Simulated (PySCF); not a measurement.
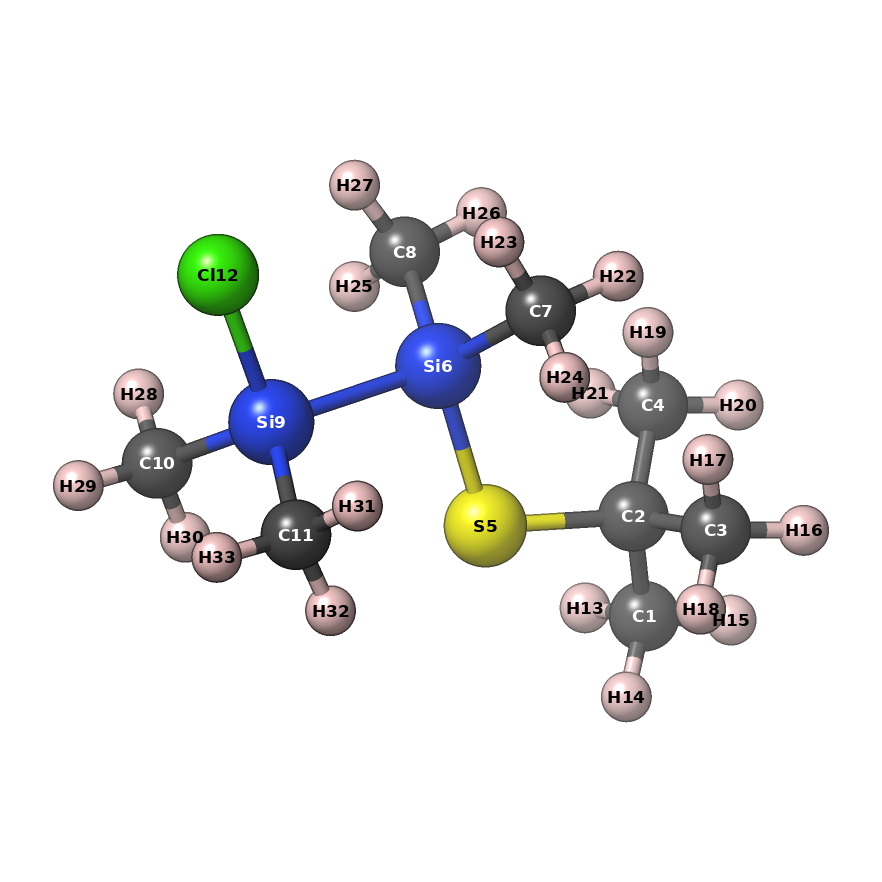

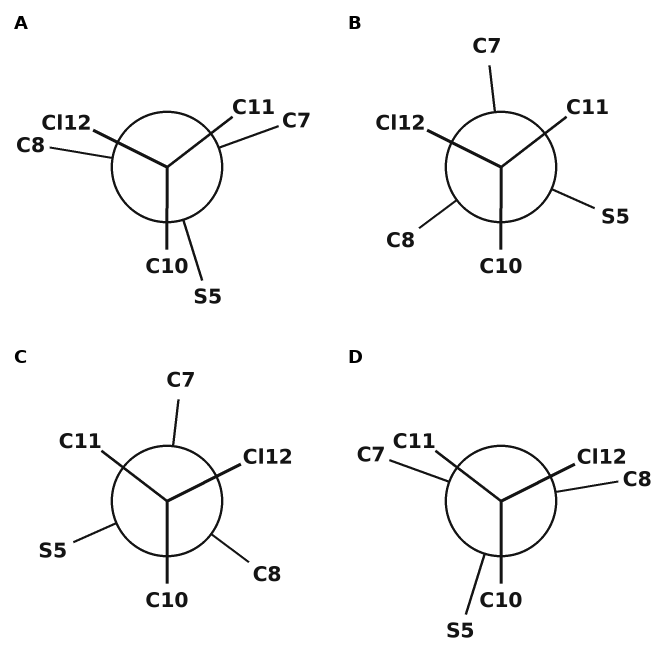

Depth is shown by fading: the farther an atom, the more it takes the colour of the background. Bonds that would overlap in a projection are set slightly apart. The geometry was computed by an optimisation with PBE0-D3(BJ)/def2-SVP. No frequency run is at hand to confirm it as a minimum.

Q: Which Newman projection shows the view along Si9–Si6, with Si9 in front?

A: B. The torsion angle Cl12–Si9–Si6–S5 is 177°, antiperiplanar (anti).

Run time: the PBE0-D3(BJ)/def2-SVP geometry optimisation behind this (33 atoms in its input) took 10 min (wall time) on 2 threads of AMD EPYC, with a peak memory of 2.4 GiB. The host was shared with other jobs, which can slow a run.
